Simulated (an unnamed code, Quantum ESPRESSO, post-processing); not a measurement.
# NaF(001): dielectric constant from slabs in a field, part 6 of 7

How well do thin films like NaF(001), 5 layers screen a field, with the ions clamped and free?

Quantum ESPRESSO 7.5; plane-wave DFT, PBE, GBRV ultrasoft pseudopotentials; geometry by the unnamed code with PAW datasets.

So far. Step 12 (Relaxed-ion response of the slab in a field, 5 layers): ε = 0.1000 / 0.0223 = 4.49.

## (14) Self-consistent run, 9 layers: no field

Level of this step: plane-wave DFT, PBE, GBRV ultrasoft pseudopotentials (Quantum ESPRESSO 7.5).

Contents of n9.f0.in:

```
&control
  prefix = 'n9.f0'
  outdir = './out'
  pseudo_dir = './pseudo'
  calculation = 'scf'
  tprnfor = .true.
  tefield = .true.
  dipfield = .true.
/
&system
  ibrav = 0
  nat = 18
  ntyp = 2
  ecutwfc = 40
  ecutrho = 200
  occupations = 'fixed'
  edir = 3
  emaxpos = 0.97
  eopreg = 0.04
  eamp = 0.0
/
&electrons
  conv_thr = 1e-10
  mixing_beta = 0.5
  electron_maxstep = 120
/
ATOMIC_SPECIES
  Na  22.9898  na_pbe_v1.5.uspp.F.UPF
  F   18.9984  f_pbe_v1.4.uspp.F.UPF
CELL_PARAMETERS angstrom
  3.32340187160000 0.00000000000000 0.00000000000000
  0.00000000000000 3.32340187160000 0.00000000000000
  0.00000000000000 0.00000000000000 34.80000000000000
ATOMIC_POSITIONS crystal
  Na  -0.000000000000 0.000000000000 0.230329923479
  F   0.500000000000 0.500000000000 0.229598094723
  Na  0.500000000000 0.500000000000 0.297257914413
  F   -0.000000000000 0.000000000000 0.297382703715
  Na  -0.000000000000 0.000000000000 0.364902908118
  F   0.500000000000 0.500000000000 0.364878442130
  Na  0.500000000000 0.500000000000 0.432442018779
  F   -0.000000000000 0.000000000000 0.432447180362
  Na  0.000000000000 0.000000000000 0.499999992512
  F   0.500000000000 0.500000000000 0.500000007247
  Na  0.500000000000 0.500000000000 0.567557966318
  F   0.000000000000 0.000000000000 0.567552834023
  Na  0.000000000000 0.000000000000 0.635097076587
  F   0.500000000000 0.500000000000 0.635121572654
  Na  0.500000000000 0.500000000000 0.702742071910
  F   0.000000000000 0.000000000000 0.702617308868
  Na  0.000000000000 0.000000000000 0.769670056458
  F   0.500000000000 0.500000000000 0.770401927705
K_POINTS automatic
  8 8 1 0 0 0
```

The run is started by

```sh
$ OMP_NUM_THREADS=1 mpirun -n 8 pw.x -nk 4 -in n9.f0.in > n9.f0.out
```

The log of the run:

```text
[banner, memory and clock lines left out]
Program PWSCF v.7.5 starts
[...]
number of electrons       =       144.00
     number of Kohn-Sham states=           72
     kinetic-energy cutoff     =      40.0000  Ry
     charge density cutoff     =     200.0000  Ry
[...]
number of k points=    34
[...]
Dense  grid:   123677 G-vectors     FFT dimensions: (  30,  30, 300)
[...]
negative rho (up, down):  5.825E-04 0.000E+00
[...]
Starting wfcs are   81 randomized atomic wfcs
[...]
negative rho (up, down):  1.901E-04 0.000E+00
[...]
estimated scf accuracy    <       2.30117458 Ry
[...]
negative rho (up, down):  8.754E-05 0.000E+00
[...]
estimated scf accuracy    <       0.53582637 Ry
[...]
negative rho (up, down):  1.322E-04 0.000E+00
[...]
estimated scf accuracy    <       0.02932628 Ry
[...]
negative rho (up, down):  1.724E-04 0.000E+00
[...]
estimated scf accuracy    <       0.00887026 Ry
[...]
negative rho (up, down):  1.919E-04 0.000E+00
[...]
estimated scf accuracy    <       0.00038501 Ry
[...]
negative rho (up, down):  1.932E-04 0.000E+00
[...]
estimated scf accuracy    <       0.00031908 Ry
[...]
negative rho (up, down):  2.011E-04 0.000E+00
[...]
estimated scf accuracy    <       0.00011646 Ry
[...]
negative rho (up, down):  2.045E-04 0.000E+00
[...]
estimated scf accuracy    <       0.00001078 Ry
[...]
negative rho (up, down):  2.056E-04 0.000E+00
[...]
estimated scf accuracy    <       0.00000014 Ry
[...]
negative rho (up, down):  2.060E-04 0.000E+00
[...]
estimated scf accuracy    <          6.1E-09 Ry
[...]
negative rho (up, down):  2.063E-04 0.000E+00
[...]
estimated scf accuracy    <          9.3E-09 Ry
[...]
negative rho (up, down):  2.064E-04 0.000E+00
[...]
estimated scf accuracy    <          3.0E-10 Ry
[...]
negative rho (up, down):  2.065E-04 0.000E+00
[...]
Total length         63.1320 bohr
[...]
estimated scf accuracy    <          1.7E-10 Ry
[...]
negative rho (up, down):  2.066E-04 0.000E+00
[...]
Computed dipole along edir(3) :
        Dipole               -0.0000 Ry au,         -0.0000 Debye
        Dipole field         -0.0000 Ry au,
        Potential amp.        0.0000 Ry
        Total length         63.1320 bohr
[...]
highest occupied level (ev):    -2.3318
!    total energy              =   -1297.79332200 Ry
     estimated scf accuracy    <          5.1E-13 Ry
[...]
one-electron contribution =  -12121.62765685 Ry
     hartree contribution      =    6104.70539272 Ry
     xc contribution           =    -214.72671554 Ry
     ewald contribution        =    4933.85565767 Ry
     electric field correction =       0.00000000 Ry
     convergence has been achieved in  14 iterations
[...]
Total force =     0.001491     Total SCF correction =     0.000002
[...]
```

This step gave:

```
free energy                    : -17657.3777 eV
dipole along the normal        : 0 e·Å
valence top, on the run's zero : -2.332 eV
```

## (15) Potential by pp.x, 9 layers

Contents of n9.f0.pot.in:

```
&inputpp
  prefix = 'n9.f0'
  outdir = './out'
  filplot = 'n9.f0.pot.dat'
  plot_num = 11
/
```

The run is started by

```sh
$ OMP_NUM_THREADS=1 mpirun -n 8 pp.x -in n9.f0.pot.in > n9.f0.pot.out
```

Read from the output:

| Quantity | Value |
| --- | --- |
| slope of the potential above | -2.84e-5 eV/Å |
| upper vacuum line continued to the top atoms, over the valence top | 6.803 eV |
| slope of the potential below | 1.34e-5 eV/Å |
| lower vacuum line continued to the bottom atoms, over the valence top | 6.803 eV |
| vacuum level at the upper face over the valence top of the mesh | 6.803 eV |
| vacuum level at the lower face over the valence top of the mesh | 6.803 eV |

## (16) SCF with pw.x, 9 layers: field 0.1 V/Å

n9.f1.in is the input of step 14 with these lines changed:

```diff
@@ -1,3 +1,3 @@
 &control
-  prefix = 'n9.f0'
+  prefix = 'n9.f1'
   outdir = './out'
@@ -19,3 +19,3 @@
   eopreg = 0.04
-  eamp = 0.0
+  eamp = 0.00194469
 /
```

The run is started by

```sh
$ OMP_NUM_THREADS=1 mpirun -n 8 pw.x -nk 4 -in n9.f1.in > n9.f1.out
```

The log of the run:

```text
[banner, memory and clock lines left out]
Program PWSCF v.7.5 starts
[...]
number of electrons       =       144.00
     number of Kohn-Sham states=           72
     kinetic-energy cutoff     =      40.0000  Ry
     charge density cutoff     =     200.0000  Ry
[...]
number of k points=    34
[...]
Dense  grid:   123677 G-vectors     FFT dimensions: (  30,  30, 300)
[...]
negative rho (up, down):  5.825E-04 0.000E+00
[...]
Starting wfcs are   81 randomized atomic wfcs
[...]
negative rho (up, down):  1.911E-04 0.000E+00
[...]
estimated scf accuracy    <       2.30066281 Ry
[...]
negative rho (up, down):  8.826E-05 0.000E+00
[...]
estimated scf accuracy    <       0.53571365 Ry
[...]
negative rho (up, down):  1.321E-04 0.000E+00
[...]
estimated scf accuracy    <       0.02929289 Ry
[...]
negative rho (up, down):  1.712E-04 0.000E+00
[...]
estimated scf accuracy    <       0.00875539 Ry
[...]
negative rho (up, down):  1.924E-04 0.000E+00
[...]
estimated scf accuracy    <       0.00033141 Ry
[...]
negative rho (up, down):  1.938E-04 0.000E+00
[...]
estimated scf accuracy    <       0.00038042 Ry
[...]
negative rho (up, down):  2.006E-04 0.000E+00
[...]
estimated scf accuracy    <       0.00005255 Ry
[...]
negative rho (up, down):  2.044E-04 0.000E+00
[...]
estimated scf accuracy    <       0.00001538 Ry
[...]
negative rho (up, down):  2.054E-04 0.000E+00
[...]
estimated scf accuracy    <       0.00000010 Ry
[...]
negative rho (up, down):  2.059E-04 0.000E+00
[...]
estimated scf accuracy    <          3.6E-09 Ry
[...]
negative rho (up, down):  2.061E-04 0.000E+00
[...]
estimated scf accuracy    <          2.8E-09 Ry
[...]
negative rho (up, down):  2.063E-04 0.000E+00
[...]
estimated scf accuracy    <          1.9E-10 Ry
[...]
negative rho (up, down):  2.064E-04 0.000E+00
[...]
Computed dipole along edir(3) :
        Dipole                0.1165 Ry au,          0.2962 Debye
        Dipole field          0.0006 Ry au,
        E field amplitude [Ha a.u.]:  1.9447E-03
        Potential amp.        0.1743 Ry
        Total length         63.1320 bohr
[...]
highest occupied level (ev):    -1.8204
!    total energy              =   -1297.79354863 Ry
     estimated scf accuracy    <          1.6E-11 Ry
[...]
one-electron contribution =  -12121.62501147 Ry
     hartree contribution      =    6104.70275042 Ry
     xc contribution           =    -214.72655779 Ry
     ewald contribution        =    4933.85565767 Ry
     electric field correction =      -0.00038746 Ry
     convergence has been achieved in  13 iterations
[...]
Total force =     0.009126     Total SCF correction =     0.000005
[...]
```

Numbers from this step:

* free energy: -17657.3808 eV
* dipole along the normal: 0.06167 e·Å
* valence top, on the run's zero: -1.820 eV

## (17) Electrostatic potential, 9 layers

Contents of n9.f1.pot.in:

```
&inputpp
  prefix = 'n9.f1'
  outdir = './out'
  filplot = 'n9.f1.pot.dat'
  plot_num = 11
/
```

The run is started by

```sh
$ OMP_NUM_THREADS=1 mpirun -n 8 pp.x -in n9.f1.pot.in > n9.f1.pot.out
```

This step gave:

| Property | Result |
| --- | --- |
| slope of the potential above | 0.09997 eV/Å |
| upper vacuum line continued to the top atoms, over the valence top | 6.752 eV |
| slope of the potential below | 0.1000 eV/Å |
| lower vacuum line continued to the bottom atoms, over the valence top | 5.880 eV |

The slope in the vacuum is 0.100 eV/Å for an applied 0.10 V/Å, as it should be.

## (18) Clamped-ion dielectric constant from the field inside the slab, 9 layers

This step gave:

| Quantity | Value |
| --- | --- |
| change of slope in the vacuum | 0.10000 eV/Å |
| polarisability a cell | 8.880 Å³ |
| sheet polarisability 4πα/A | 10.10 Å |
| change of slope inside | 0.05367 eV/Å |
| dielectric constant | 1.863 |

Running mean over one layer period, set to zero at the slab's centre. The change of the potential energy, second field less first by z:

```tsv
z (Å)	change of the potential energy, second field less first (eV)
0.0	-0.365
2.5	-0.984
5.0	-0.735
7.5	-0.528
10.0	-0.397
12.5	-0.263
15.0	-0.129
17.5	0.00537
20.0	0.140
22.5	0.274
25.0	0.408
27.5	0.540
30.0	0.756
32.5	1.01
```

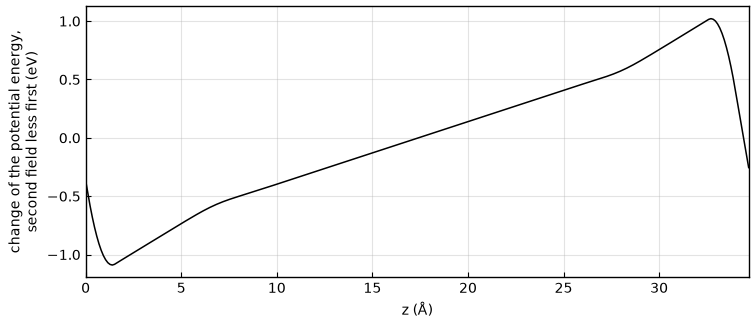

Change of the potential energy, second field less first against z.

ε = 0.1000 / 0.0537 = 1.86.

## (19) By thickness

Sheet polarisability 4πα/A against layers:

```tsv
layers	sheet polarisability 4πα/A (Å)
5.00	5.75
9.00	10.1
```

The dielectric constant stays at 1.86 for layers from 5 to 9.

## (20) SCF with pw.x, 5 layers, with eopreg = 0.01

How much does a setting matter? One run is repeated with a change.

Contents of n5.f1.w0.in:

```
&control
  prefix = 'n5.f1.w0'
  outdir = './out'
  pseudo_dir = './pseudo'
  calculation = 'scf'
  tprnfor = .true.
  tefield = .true.
  dipfield = .true.
/
&system
  ibrav = 0
  nat = 10
  ntyp = 2
  ecutwfc = 40
  ecutrho = 200
  occupations = 'fixed'
  edir = 3
  emaxpos = 0.97
  eopreg = 0.01
  eamp = 0.00194469
/
&electrons
  conv_thr = 1e-10
  mixing_beta = 0.5
  electron_maxstep = 120
/
ATOMIC_SPECIES
  Na  22.9898  na_pbe_v1.5.uspp.F.UPF
  F   18.9984  f_pbe_v1.4.uspp.F.UPF
CELL_PARAMETERS angstrom
  3.32340187160000 0.00000000000000 0.00000000000000
  0.00000000000000 3.32340187160000 0.00000000000000
  0.00000000000000 0.00000000000000 25.40000000000000
ATOMIC_POSITIONS crystal
  Na  -0.000000000000 0.000000000000 0.315643956391
  F   0.500000000000 0.500000000000 0.314643257751
  Na  0.500000000000 0.500000000000 0.407349630328
  F   -0.000000000000 0.000000000000 0.407508276429
  Na  0.000000000000 0.000000000000 0.499999995190
  F   0.500000000000 0.500000000000 0.500000004652
  Na  0.500000000000 0.500000000000 0.592650361079
  F   0.000000000000 0.000000000000 0.592491731327
  Na  0.000000000000 0.000000000000 0.684356030873
  F   0.500000000000 0.500000000000 0.685356755981
K_POINTS automatic
  8 8 1 0 0 0
```

The run is started by

```sh
$ OMP_NUM_THREADS=1 mpirun -n 8 pw.x -nk 4 -in n5.f1.w0.in > n5.f1.w0.out
```

The log of the run:

```text
[banner, memory and clock lines left out]
Program PWSCF v.7.5 starts
[citation notice left out]

[...]
bravais-lattice index     =            0
     lattice parameter (alat)  =       6.2803  a.u.
     unit-cell volume          =    1893.1980 (a.u.)^3
     number of atoms/cell      =           10
     number of atomic types    =            2
     number of electrons       =        80.00
     number of Kohn-Sham states=           40
     kinetic-energy cutoff     =      40.0000  Ry
     charge density cutoff     =     200.0000  Ry
     scf convergence threshold =      1.0E-10
     mixing beta               =       0.5000
     number of iterations used =            8  plain     mixing
     Exchange-correlation=  SLA  PW   PBX  PBC
                           (   1   4   3   4   0   0   0)

[...]
PseudoPot. # 1 for Na read from file:
     ./pseudo/na_pbe_v1.5.uspp.F.UPF
     Pseudo is Ultrasoft, Zval =  9.0
     Generated by new atomic code, or converted to UPF format
     Using radial grid of  819 points,  5 beta functions with:
                l(1) =   0
                l(2) =   0
                l(3) =   1
                l(4) =   1
                l(5) =   2
     Q(r) pseudized with  8 coefficients,  rinner =    1.250   1.250   1.250
                                                       1.250   1.250

     PseudoPot. # 2 for F  read from file:
     ./pseudo/f_pbe_v1.4.uspp.F.UPF
     Pseudo is Ultrasoft, Zval =  7.0
     Generated by new atomic code, or converted to UPF format
     Using radial grid of  799 points,  4 beta functions with:
                l(1) =   0
                l(2) =   0
                l(3) =   1
                l(4) =   1
     Q(r) pseudized with  8 coefficients,  rinner =    0.950   0.950   0.950

     atomic species   valence    mass     pseudopotential
     Na                9.00    22.98980     Na( 1.00)
     F                 7.00    18.99840     F ( 1.00)

     No symmetry found

[...]
number of k points=    34
[...]
Dense  grid:    90245 G-vectors     FFT dimensions: (  30,  30, 225)

     Smooth grid:    64785 G-vectors     FFT dimensions: (  25,  25, 200)

     Initial potential from superposition of free atoms

     starting charge      79.9685, renormalised to      80.0000

     negative rho (up, down):  5.922E-04 0.000E+00

     Adding external electric field

     Computed dipole along edir(3) :
        Dipole               -0.0000 Ry au,         -0.0000 Debye
        Dipole field         -0.0000 Ry au,

        E field amplitude [Ha a.u.]:  1.9447E-03
        Potential amp.        0.1848 Ry
        Total length         47.5191 bohr

     Starting wfcs are   45 randomized atomic wfcs

     Self-consistent Calculation

     iteration #  1     ecut=    40.00 Ry     beta= 0.50
     Davidson diagonalization with overlap
     ethr =  1.00E-02,  avg # of iterations =  1.0

     negative rho (up, down):  2.275E-04 0.000E+00

     Adding external electric field

     Computed dipole along edir(3) :
        Dipole                0.0330 Ry au,          0.0838 Debye
        Dipole field          0.0002 Ry au,

        E field amplitude [Ha a.u.]:  1.9447E-03
        Potential amp.        0.1640 Ry
        Total length         47.5191 bohr

     total energy              =    -720.52808248 Ry
     estimated scf accuracy    <       1.34661943 Ry

     iteration #  2     ecut=    40.00 Ry     beta= 0.50
[...]
negative rho (up, down):  1.161E-04 0.000E+00

[...]
Dipole                0.0540 Ry au,          0.1371 Debye
[...]
E field amplitude [Ha a.u.]:  1.9447E-03
[...]
total energy              =    -720.94460071 Ry
     estimated scf accuracy    <       0.31862371 Ry

     iteration #  3     ecut=    40.00 Ry     beta= 0.50
[...]
negative rho (up, down):  1.434E-04 0.000E+00

[...]
Dipole                0.0745 Ry au,          0.1893 Debye
[...]
E field amplitude [Ha a.u.]:  1.9447E-03
[...]
total energy              =    -720.98108981 Ry
     estimated scf accuracy    <       0.01810744 Ry

     iteration #  4     ecut=    40.00 Ry     beta= 0.50
[...]
negative rho (up, down):  1.822E-04 0.000E+00

[...]
Dipole                0.0657 Ry au,          0.1671 Debye
[...]
E field amplitude [Ha a.u.]:  1.9447E-03
[...]
total energy              =    -720.98293023 Ry
     estimated scf accuracy    <       0.00541681 Ry

     iteration #  5     ecut=    40.00 Ry     beta= 0.50
[...]
negative rho (up, down):  2.018E-04 0.000E+00

[...]
Dipole                0.0645 Ry au,          0.1640 Debye
[...]
E field amplitude [Ha a.u.]:  1.9447E-03
[...]
total energy              =    -720.98452314 Ry
     estimated scf accuracy    <       0.00040283 Ry

     iteration #  6     ecut=    40.00 Ry     beta= 0.50
[...]
negative rho (up, down):  2.018E-04 0.000E+00

[...]
Dipole                0.0668 Ry au,          0.1697 Debye
[...]
E field amplitude [Ha a.u.]:  1.9447E-03
[...]
total energy              =    -720.98434828 Ry
     estimated scf accuracy    <       0.00030937 Ry

[...]
iteration #  9     ecut=    40.00 Ry     beta= 0.50
[...]
negative rho (up, down):  2.136E-04 0.000E+00

[...]
Dipole                0.0663 Ry au,          0.1685 Debye
[...]
E field amplitude [Ha a.u.]:  1.9447E-03
[...]
total energy              =    -720.98445307 Ry
     estimated scf accuracy    <       0.00000035 Ry

     iteration # 10     ecut=    40.00 Ry     beta= 0.50
[...]
negative rho (up, down):  2.142E-04 0.000E+00

[...]
Dipole                0.0663 Ry au,          0.1685 Debye
[...]
E field amplitude [Ha a.u.]:  1.9447E-03
[...]
total energy              =    -720.98445312 Ry
     estimated scf accuracy    <       0.00000005 Ry

     iteration # 11     ecut=    40.00 Ry     beta= 0.50
[...]
negative rho (up, down):  2.144E-04 0.000E+00

[...]
Dipole                0.0663 Ry au,          0.1685 Debye
[...]
E field amplitude [Ha a.u.]:  1.9447E-03
[...]
total energy              =    -720.98445314 Ry
     estimated scf accuracy    <          7.1E-10 Ry

     iteration # 12     ecut=    40.00 Ry     beta= 0.50
[...]
negative rho (up, down):  2.146E-04 0.000E+00

[...]
Dipole                0.0663 Ry au,          0.1685 Debye
[...]
E field amplitude [Ha a.u.]:  1.9447E-03
[...]
End of self-consistent calculation

          k = 0.0000 0.0000 0.0000 (  8033 PWs)   bands (ev):

   -51.1596 -50.7445 -50.6668 -50.6191 -50.4912 -23.2157 -23.0394 -23.0394
   -22.8894 -22.8262 -22.6945 -22.6521 -22.6521 -22.6192 -22.5470 -22.5470
   -22.5248 -22.5248 -22.3965 -22.3965 -22.3844 -22.2814 -22.1548 -22.0587
   -21.7930  -4.6218  -4.3658  -4.0346  -3.8403  -3.8403  -3.7143  -3.6580
    -3.6580  -3.5734  -3.5734  -3.4468  -3.4468  -3.3461  -3.1157  -3.1157

          k = 0.0000 0.1250 0.0000 (  8085 PWs)   bands (ev):

   -51.1591 -50.7439 -50.6663 -50.6186 -50.4907 -23.2276 -23.1293 -23.0377
   -22.9050 -22.8757 -22.7857 -22.6846 -22.6502 -22.6246 -22.6103 -22.5452
   -22.5231 -22.4765 -22.4687 -22.3950 -22.2751 -22.2022 -22.0718 -21.9730
   -21.7303  -4.5947  -4.3890  -4.1273  -3.9279  -3.8359  -3.8177  -3.7323
    -3.6616  -3.6584  -3.5832  -3.5423  -3.4587  -3.3343  -3.2312  -3.1246

[...]
highest occupied level (ev):    -3.1157

!    total energy              =    -720.98445314 Ry
     estimated scf accuracy    <          5.1E-11 Ry

     The total energy is the sum of the following terms:
     one-electron contribution =   -5299.72363874 Ry
     hartree contribution      =    2671.07429523 Ry
     xc contribution           =    -119.26545216 Ry
     ewald contribution        =    2026.93057120 Ry
     electric field correction =      -0.00022868 Ry

     convergence has been achieved in  12 iterations

     Forces acting on atoms (cartesian axes, Ry/au):

     atom    1 type  1   force =     0.00000000   -0.00000001    0.00117642
     atom    2 type  2   force =     0.00000000    0.00000000   -0.00262320
     atom    3 type  1   force =     0.00000002   -0.00000001    0.00206197
     atom    4 type  2   force =    -0.00000000    0.00000002   -0.00215143
     atom    5 type  1   force =    -0.00000001    0.00000001    0.00212695
     atom    6 type  2   force =    -0.00000000   -0.00000000   -0.00212211
     atom    7 type  1   force =    -0.00000002   -0.00000001    0.00217213
     atom    8 type  2   force =     0.00000000   -0.00000001   -0.00208145
     atom    9 type  1   force =    -0.00000001    0.00000000    0.00306319
     atom   10 type  2   force =     0.00000001   -0.00000000   -0.00162246

     Total force =     0.006873     Total SCF correction =     0.000010

[...]
```

Beside the run it was changed from:

```tsv
quantity	this run	unchanged run	difference
dipole along the normal (e·Å)	0.03508	0.03508	0
free energy (eV)	-9809.493	-9809.493	-1.4e-7
SCF iterations	12	14
```

The free energy moves by -1.4e-05 meV an atom.

The physical values in this table stay within 0.05 %.

(Continued in part 7 of 7.)

[Logs are printed without paths, hosts, clocks, repeated set-up lines and the standing remarks that a program may print on its own settings, such as how far it seeks lower states.]

[Hosts, paths, dates, database ids (printed as entryN), source tags and the programs' standing remarks are cut or masked in the printed files.]

[Maps of the electrostatic potential energy from the unnamed code leave out the sawtooth potential of an applied field or a dipole correction, so their vacuum need not be flat; planar profiles and work functions include it.]
